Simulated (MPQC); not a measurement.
**BH3O (SMILES [H]B([H])O) at 6 levels**

Aim: a comparison of 6 runs (HF/STO-3G, HF/3-21G, PBE0/6-31G**, PBE0/def2-SVP, MP2/STO-3G, MP2/def2-SVP) of BH3O. 

The calculation is run with MPQC 2.3.1.

3 further runs of the same task are left out: 3 set aside as unsound or not needed.

## Step 1: The structure to begin with

BH3O has 5 atoms, charge 0, and is taken as a singlet. SMILES: `[H]B([H])O`. The shape is that of a GFN2-xTB optimisation.

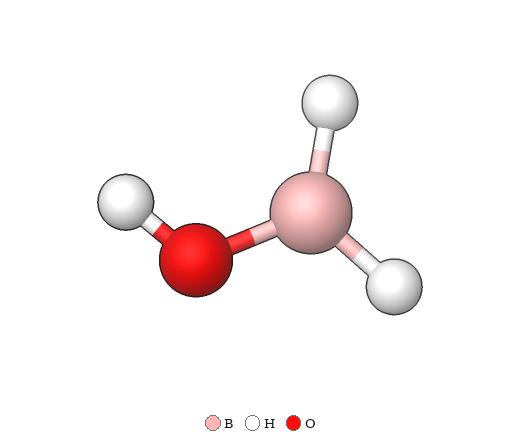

Viewed from a chosen angle; boron pink, hydrogen white, oxygen red.

## Step 2: Energy and forces at HF/STO-3G (run 1)

Contents of job.in:

```
% emacs should use -*- KeyVal -*- mode
molecule<Molecule>: (
   symmetry = c1
   unit = angstrom
   { atoms geometry } = {
      B  [ 0.270970     0.302480    -0.108500 ]
      H  [ 1.403550     0.390040    -0.395610 ]
      H  [ -0.432910     1.251360    -0.080700 ]
      O  [ -0.159420    -0.918700     0.174490 ]
      H  [ -1.082200    -1.025180     0.410320 ]
   }
)
basis<GaussianBasisSet>: (
   name = "STO-3G"
   molecule = $:molecule
   basisdir = "."
   puream = yes
)
mpqc: (
   checkpoint = no
   savestate = no
   restart = no
   do_energy = yes
   do_gradient = yes
   optimize = no
   mole<CLHF>: (
      molecule = $:molecule
      basis = $:basis
      total_charge = 0
      memory = 1000000000
      print_evals = yes
      print_npa = yes
      maxiter = 120
      value_accuracy = 1e-08
      guess_wavefunction<CLHF>: (
         molecule = $:molecule
         total_charge = 0
         memory = 1000000000
         value_accuracy = 1e-3
         basis<GaussianBasisSet>: (
            name = "STO-3G"
            molecule = $:molecule
         )
      )
   )
)
```

The basis set STO-3G is read from a file made from the Basis Set Exchange's data (not shown).

Launch:

```console
$ mpqc job.in > job.out
```

Standard output:

```text
MPQC: Massively Parallel Quantum Chemistry
[...]
      CLSCF::init: total charge = 0
[...]
      nbasis = 13
[...]
      iter     1 energy =  -99.6243300309 delta = 4.78185e-01
[...]
  LUMO is     9   A =   0.313258
  total scf energy =  -99.9843807245
[...]
Value of the MolecularEnergy:  -99.9843807245
  Gradient of the MolecularEnergy:
      1    0.0036225538
      2   -0.0099012387
      3    0.0010370617
      4    0.0060753736
      5   -0.0019216967
      6   -0.0013781302
      7   -0.0064396658
      8    0.0093280843
      9    0.0000389211
     10   -0.0335458198
     11    0.0079040284
     12    0.0068211615
[...]
      symmetry = c1
[...]
```

Wall time 0.12 s (1 thread of Arm Neoverse V1, shared host).

## Step 3: Energy and gradient at HF/3-21G (run 2)

Contents of run.in:

```
% BH3O
molecule<Molecule>: (
    symmetry = c1
    unit = angstrom
    { atoms geometry } = {
        B  [ 0.270970       0.302480      -0.108500 ]
        H  [ 1.403550       0.390040      -0.395610 ]
        H  [ -0.432910       1.251360      -0.080700 ]
        O  [ -0.159420      -0.918700       0.174490 ]
        H  [ -1.082200      -1.025180       0.410320 ]
    }
)
basis<GaussianBasisSet>: (
    name = "3-21G"
    molecule = $:molecule
    basisdir = "."
    puream = yes
)
mpqc: (
    checkpoint = no
    savestate = no
    restart = no
    do_energy = yes
    do_gradient = yes
    optimize = no
    mole<CLHF>: (
        molecule = $:molecule
        basis = $:basis
        total_charge = 0
        memory = 1000000000
        print_evals = yes
        print_npa = yes
        maxiter = 120
        value_accuracy = 1e-08
        guess_wavefunction<CLHF>: (
            molecule = $:molecule
            total_charge = 0
            memory = 1000000000
            value_accuracy = 1e-3
            basis<GaussianBasisSet>: (
                name = "STO-3G"
                molecule = $:molecule
            )
        )
    )
)
```

The basis set 3-21G is read from a file made from the Basis Set Exchange's data (not shown).

Launch:

```console
$ mpqc run.in > run.out
```

Standard output:

```text
MPQC: Massively Parallel Quantum Chemistry
[...]
      CLSCF::init: total charge = 0
[...]
      nbasis = 13
[...]
      iter     1 energy =  -99.6243300309 delta = 4.78185e-01
[...]
  LUMO is     9   A =   0.149985
  total scf energy = -100.7594408524
[...]
Value of the MolecularEnergy: -100.7594408524
  Gradient of the MolecularEnergy:
      1   -0.0207430187
      2   -0.0375466670
      3    0.0108723308
      4   -0.0071186683
      5   -0.0025947339
      6    0.0019360774
      7    0.0047226790
      8   -0.0040429356
      9   -0.0006541754
     10    0.0174811571
     11    0.0377993921
     12   -0.0097991248
[...]
      symmetry = c1
[...]
```

It took 0.24 s on 1 thread of Arm Neoverse V1, shared host.

Runs 3 to 5 aren't shown in full; the table further down has their settings and results.

## Step 4: Energy and forces at MP2/def2-SVP (run 6)

Contents of mol.in:

```
% BH3O
molecule<Molecule>: (
    symmetry = c1
    unit = angstrom
    { atoms geometry } = {
        B  [ 0.270970     0.302480    -0.108500 ]
        H  [ 1.403550     0.390040    -0.395610 ]
        H  [ -0.432910     1.251360    -0.080700 ]
        O  [ -0.159420    -0.918700     0.174490 ]
        H  [ -1.082200    -1.025180     0.410320 ]
    }
)
basis<GaussianBasisSet>: (
    name = "def2-SVP"
    molecule = $:molecule
    basisdir = "."
    puream = yes
)
mpqc: (
    checkpoint = no
    savestate = no
    restart = no
    do_energy = yes
    do_gradient = yes
    optimize = no
    mole<MBPT2>: (
        molecule = $:molecule
        basis = $:basis
        memory = 1000000000
        method = mp
        nfzc = 2
        reference<CLHF>: (
            molecule = $:molecule
            basis = $:basis
            total_charge = 0
            memory = 1000000000
            print_evals = yes
            maxiter = 120
            value_accuracy = 1e-08
            guess_wavefunction<CLHF>: (
                molecule = $:molecule
                total_charge = 0
                memory = 1000000000
                value_accuracy = 1e-3
                basis<GaussianBasisSet>: (
                    name = "STO-3G"
                    molecule = $:molecule
                )
            )
        )
    )
)
```

The basis set def2-SVP is read from a file made from the Basis Set Exchange's data (not shown).

Launch:

```console
$ mpqc mol.in > mol.out
```

Standard output:

```text
MPQC: Massively Parallel Quantum Chemistry
[...]
      CLSCF::init: total charge = 0
[...]
      nbasis = 13
[...]
      iter     1 energy =  -99.6243300309 delta = 4.78185e-01
[...]
  LUMO is     9   A =   0.132726
  total scf energy = -101.2488400875
[...]
  MP2 correlation energy [au]:         -0.277876568173
  MP2 energy [au]:                   -101.526716655625
[...]
Value of the MolecularEnergy: -101.5267166556
  Gradient of the MolecularEnergy:
      1   -0.0000873981
      2   -0.0109420846
      3    0.0019488556
      4   -0.0158357934
      5   -0.0019488900
      6    0.0039588626
      7    0.0095849243
      8   -0.0096009720
      9   -0.0009800990
     10    0.0011494100
     11    0.0274176510
     12   -0.0043467291
[...]
        symmetry = c1
[...]
```

Run time: 2.7 s. Hardware: 1 thread of Arm Neoverse V1, shared host; peak memory 0.11 GiB.

## Step 5: All runs side by side

| run | level | integration grid | frozen core orbitals | energy (Eh) | HOMO energy (eV) | LUMO energy (eV) | HOMO–LUMO gap (eV) | wall time |
| --- | --- | --- | --- | --- | --- | --- | --- | --- |
| 1 | HF/STO-3G | – | – | -99.984381 | -10.63 | 8.52 | 19.15 | 0.12 s |
| 2 | HF/3-21G | – | – | -100.759441 | -12.30 | 4.08 | 16.38 | 0.24 s |
| 3 | PBE0/6-31G** (spherical functions) | xfine | – | -101.781443 | -8.51 | 0.28 | 8.80 | 14 s |
| 4 | PBE0/def2-SVP | xfine | – | -101.704973 | -8.61 | -0.02 | 8.59 | 14 s |
| 5 | MP2/STO-3G | – | 2 | -100.066393 | -10.63 | 8.52 | 19.15 | 0.16 s |
| 6 | MP2/def2-SVP | – | 2 | -101.526717 | -12.46 | 3.61 | 16.08 | 2.7 s |

## Step 6: Summary of results

| quantity | value |
| --- | --- |
| run 6: total energy | -101.52672 Eh |
| run 6: HOMO energy (Hartree–Fock orbitals) | -12.46 eV |
| run 6: LUMO energy (Hartree–Fock orbitals) | 3.61 eV |
| run 6: HOMO–LUMO gap (Hartree–Fock orbitals) | 16.08 eV |
| run 6: correlation energy (2 core orbitals frozen) | -277.9 mEh |
| run 6: largest force on an atom | 1.429 eV/Å |

Over runs 1, 2, 3, 4 the HOMO–LUMO gap runs from 8.59 eV (PBE0/def2-SVP) to 19.15 eV (HF/STO-3G). The two ends differ in method and basis. In runs 1, 5 the basis is minimal, so the values are rough. All runs together took 31 s, the longest 14 s.
